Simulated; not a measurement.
# AuCClO: one candidate structure

Aim: relax AuCClO from this start, LaNiPO type (P4/nmm, No. 129), and see where it ends.

Method: DFT PBEsol, scalar-relativistic, plane waves, PAW.

2 further runs of the same task are left out: 1 that didn't finish, 1 set aside as unsound or not needed.

### 1 The starting structure

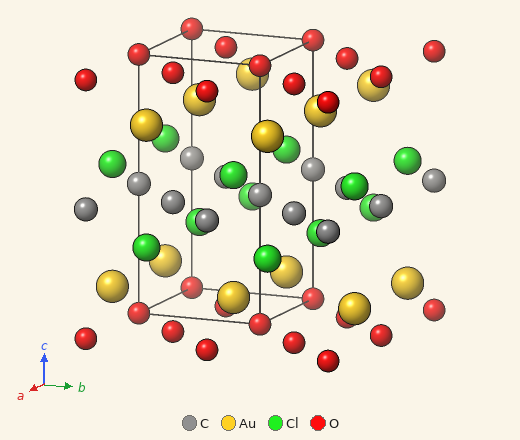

Start, viewed slightly off an axis; carbon grey, gold amber, chlorine green, oxygen red. 2×2×1 cells are drawn. Atoms on the faces are drawn again on the opposite ones.

Coordinates:

```
CELL_PARAMETERS angstrom
4.56199 0.00000 0.00000
0.00000 4.56199 0.00000
0.00000 0.00000 9.13277
ATOMIC_POSITIONS crystal
C 0.00000 0.00000 0.50000
C 0.50000 0.50000 0.50000
Au 0.50000 0.00000 0.15310
Au 0.00000 0.50000 0.84690
Cl 0.50000 0.00000 0.62600
Cl 0.00000 0.50000 0.37400
O 0.00000 0.00000 0.00000
O 0.50000 0.50000 0.00000
```

This is candidate A: LaNiPO type (P4/nmm, No. 129).

### 2 A first look at the start (candidate A)

The input, input.yaml:

```yaml
crystal:
  lattice:
    - [4.561989052, 0.0, 0.0]
    - [0.0, 4.561989052, 0.0]
    - [0.0, 0.0, 9.1327726259]
  atoms:
    - { symbol: C, position: [0.0, 0.0, 0.5] }
    - { symbol: C, position: [0.5, 0.5, 0.5] }
    - { symbol: Au, position: [0.5, 0.0, 0.1531] }
    - { symbol: Au, position: [0.0, 0.5, 0.8469] }
    - { symbol: Cl, position: [0.5, 0.0, 0.626] }
    - { symbol: Cl, position: [0.0, 0.5, 0.374] }
    - { symbol: O, position: [0.0, 0.0, 0.0] }
    - { symbol: O, position: [0.5, 0.5, 0.0] }
basis:
  ecutwfc: 420
kpoints:
  mp_grid: { grid: [4, 4, 2] }
hamiltonian:
  xc: pbesol
scf:
  occupations: { method: gaussian, width: 0.1 }
  lower_state_search: "off"
output:
  forces: true
  stress: true
  eigenvalues: true
```

Launch:

```
$ dft run input.yaml --threads 1 --pin off --max-ram 2560MiB --backend cpu --events-out ev --progress --plain --runs-dir out
```

The log of the run, shortened:

```text
[...]
SCF converged after 10 iterations
Free energy (F): -29725.666094 eV
[...]
E sigma→0 (E₀):  -29725.633637 eV
Entropy (-TS):   -0.064912 eV (-8.114 meV/atom)
Fermi energy:    3.044492 eV
[...]
--- Forces (eV/Å), atoms counted from 1 ---
  atom   1  C      0.00000000     0.00000000     0.00000000
  atom   2  C      0.00000000     0.00000000     0.00000000
  atom   3  Au     0.00000000     0.00000000    -2.90664805
  atom   4  Au     0.00000000     0.00000000     2.90664805
  atom   5  Cl     0.00000000     0.00000000    -1.81716196
  atom   6  Cl     0.00000000     0.00000000     1.81716196
  atom   7  O      0.00000000     0.00000000     0.00000000
  atom   8  O      0.00000000     0.00000000     0.00000000
[...]
--- Stress (GPa, compression-positive) ---
      -13.901173       0.000000       0.000000
        0.000000     -13.901173       0.000000
        0.000000       0.000000     -14.034768
  P = ⅓ Tr σ = -13.9457 GPa (-139.457 kbar)
--- Band table (eV; the first three rows and the last of 12) ---
[...]
```

Run time: 6.3 s. Hardware: 1 thread of Arm Neoverse V1, shared host; peak memory 0.44 GiB.

Read-out: pressure -13.9 GPa, largest force 2.91 eV/Å, gap on this mesh none (metal). Stress or forces are large, so a loose relaxation on a coarse mesh comes first.

[end of part 1 of 3]
